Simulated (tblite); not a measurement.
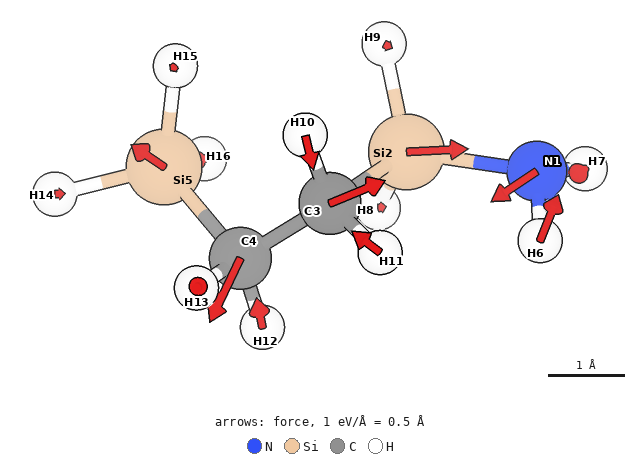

Starting geometry of C₂H₁₁NSi₂ with the computed forces as red arrows. Style: ball-and-stick. Shown from a free direction.

Computed with tblite 0.8.0, GFN2-xTB geometry optimisation, gas phase. 

Is this structure relaxed? If not, where do the atoms go?

Answer. It isn't relaxed: the largest force vector, on C4, is 1.99 eV/Å. The final displacements have little in common with the starting forces (cosine between the two patterns 0.16). After 106 geometry steps the energy has fallen by 12.4 kcal/mol. The largest move after the best rigid fit is that of H8, 0.83 Å. Largest moves by element: H 0.83 Å, Si 0.44 Å, C 0.19 Å, N 0.14 Å. Some distances before and after: Si2–Si5 3.200 → 3.679 Å, N1–Si2 1.794 → 1.725 Å, C3–C4 1.483 → 1.528 Å, N1–H6 1.051 → 1.007 Å. Bond angles that change, for instance: Si2–N1–H6 106.8° → 119.4°, N1–Si2–H9 111.7° → 104.5°, C3–C4–Si5 108.0° → 115.1°. Among other motions, groups turn about Si2–C3 by about 25°, C4–Si5 by about 25°.

Run time: the GFN2-xTB geometry optimisation behind this (16 atoms in its input) took 1.5 s of wall time on one thread of Intel Xeon at 2.7 GHz, with a peak memory of 0.18 GiB. The host was shared, so the time is rough.
